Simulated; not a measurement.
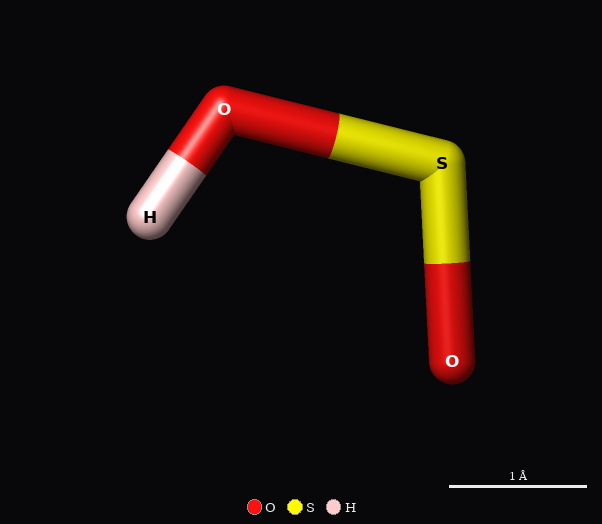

Starting geometry of the run.

The calculation was set up as follows.

```yaml
crystal:
  periodic: [false, false, false]
  atoms:
    - {symbol: O, position_ang: [-1.157890, 0.842430, -0.397070]}
    - {symbol: S, position_ang: [-0.619510, 0.139950, 0.761070]}
    - {symbol: O, position_ang: [0.792620, -0.591940, 0.278660]}
    - {symbol: H, position_ang: [0.984780, -0.390440, -0.642670]}
basis:
  gaussian: {orbitals: def2-TZVP}
magnetization: {spin_polarized: true, initial_magnetization: 1}
hamiltonian: {xc: pbe0, dispersion: d4}
relax: {f_tol: 0.005, max_steps: 200}
```

Command:

```sh
dft run in.yaml --threads 2 --pin off --events-out ev --progress --plain --max-ram 4352MiB
```

Output (its end):

```
mean field -14938.77830398 eV, -548.9899768036 hartree, gradient 6.2e-5 eV, S^2 0.756311; 1 other end points of the search recorded, 0 dependent functions left out
the calculation of the forces begins
reference -14938.77832304 eV, -548.9899775042 hartree; 17, 16 occupied and 88, 89 virtual orbitals, 617 factors
Total energy: -14938.82246472 eV, -548.9915996811 hartree
Atom 0 at    -1.202530     0.805898    -0.405239 Å, force     0.000085    -0.000070     0.000078 eV/Å
Atom 1 at    -0.548146     0.199395     0.758221 Å, force     0.000015     0.000013    -0.000105 eV/Å
Atom 2 at     0.725460    -0.676847     0.249881 Å, force    -0.000124    -0.000039     0.000179 eV/Å
Atom 3 at     1.025216    -0.328446    -0.602874 Å, force     0.000025     0.000096    -0.000152 eV/Å
Dipole moment:     0.284013    -0.047077     0.041604 e Å
```

The PBE0-D4/def2-TZVP relaxation behind this (4 atoms in its input) took 32 s of wall time on 2 threads of Intel Xeon 6975P-C. The host was shared, so the time is rough. The program was a development build.
